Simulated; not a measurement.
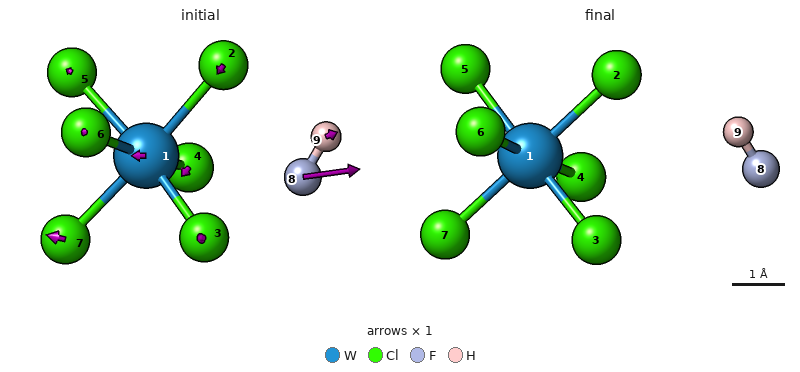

The structure of WHCl$_{6}$F before (left) and after (right) a relaxation, at one scale. The purple arrows give the displacements, at their true length.

A ball-and-stick model, seen face on.

The run was meant to prepare an end point of a later path (reaction) calculation, from a guessed geometry; whether the relaxed structure still is that end point isn't judged here.

Method: RHF/def2-SVP. Settings: no spin polarisation; force threshold 0.03 eV/Å; at most 50 steps.

Q: Describe what moved and what it gained.

A: The atom that moves furthest after the best rigid fit is F8 (1.14 Å). Largest moves by element: F 1.14 Å, Cl 0.41 Å, W 0.31 Å, H 0.27 Å. Some distances before and after: W1–F8 3.087 → 4.503 Å, W1–Cl5 2.335 → 2.301 Å, W1–Cl2 2.370 → 2.339 Å, W1–Cl3 2.270 → 2.292 Å. Among the angles between lasting bonds that change: Cl3–W1–Cl4 103.5° → 90.6°, Cl3–W1–Cl5 169.4° → 178.4°, Cl5–W1–Cl6 83.1° → 89.5°. Over 13 accepted moves (17 points after the start) the energy falls by 54.8 kJ/mol. Largest force component: 0.87 eV/Å at the start, 0.0049 eV/Å at the end. The line search rejected the trial steps at points 5, 10, 12, 15 of the run, counted from 0. The forces were under the threshold at step 11 (counted from 0), but the run went on from there.

Limits of the set-up: the start holds two separate molecules, 2.6 Å apart at their closest, whose relative position is a soft coordinate and is computed without a dispersion correction; Hartree-Fock leaves out electron correlation.

Run time: the run behind this (9 atoms in its input) took 1.9 min (wall time) on 4 threads of Arm Neoverse N1, with a peak memory of 0.61 GiB. Command: `dft run input.yaml --threads 4 --pin off --max-ram 5120MiB --backend cpu --events-out ev --progress --plain --runs-dir out`. The host was shared, and the program was a development build.
